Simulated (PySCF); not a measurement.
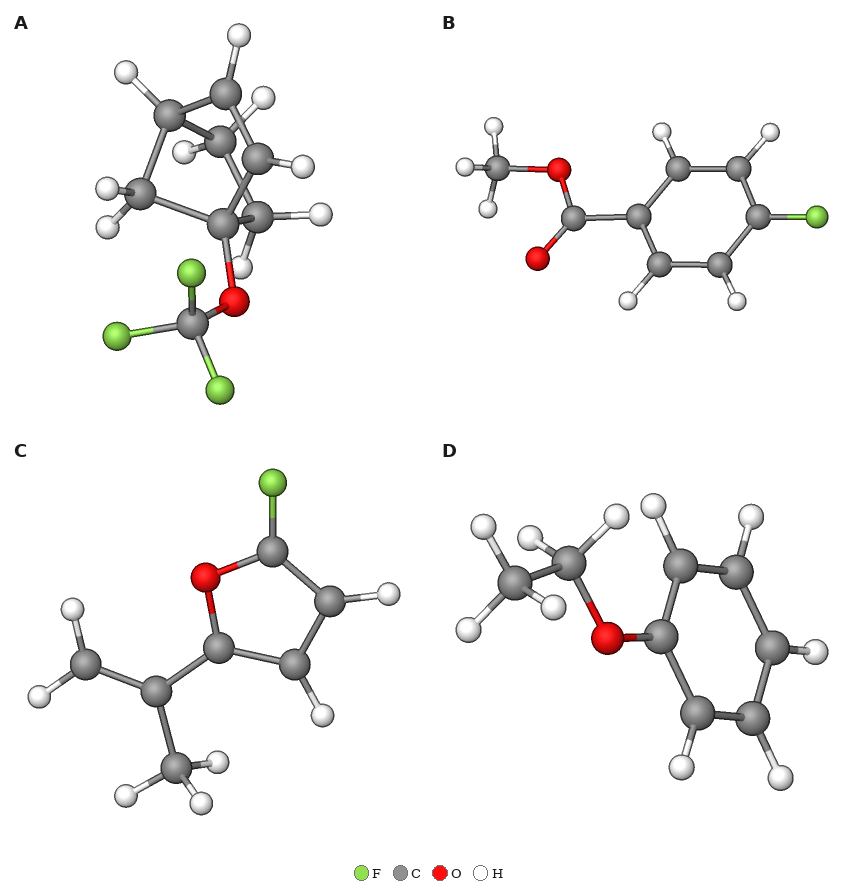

Simulated data, not a measurement (program: PySCF).

```xyz
18
charge 0, multiplicity 1
C     3.3635   -0.7295   -0.0336
O     1.9639   -0.7016    0.2019
C     1.2793    0.2530   -0.4451
O     1.7978    1.0499   -1.1876
C    -0.1732    0.2141   -0.1431
C    -0.9968    1.1583   -0.7534
C    -2.3550    1.1650   -0.5059
C    -2.8740    0.2160    0.3590
F    -4.1970    0.2143    0.6066
C    -2.0769   -0.7323    0.9786
C    -0.7193   -0.7300    0.7234
H     3.8189    0.2147    0.2715
H     3.5674   -0.8900   -1.0941
H     3.7545   -1.5518    0.5597
H    -0.5501    1.8797   -1.4202
H    -3.0113    1.8859   -0.9669
H    -2.5245   -1.4523    1.6455
H    -0.0758   -1.4571    1.1918
```

**Which picture belongs to the input above?**

B. The file holds C8H7FO2, `COC(=O)c1ccc(F)cc1`.

Cost: 4 timed runs behind this (inputs of 16 to 21 atoms) needed 29 to 61 s of wall time each, on one thread (processor not recorded).
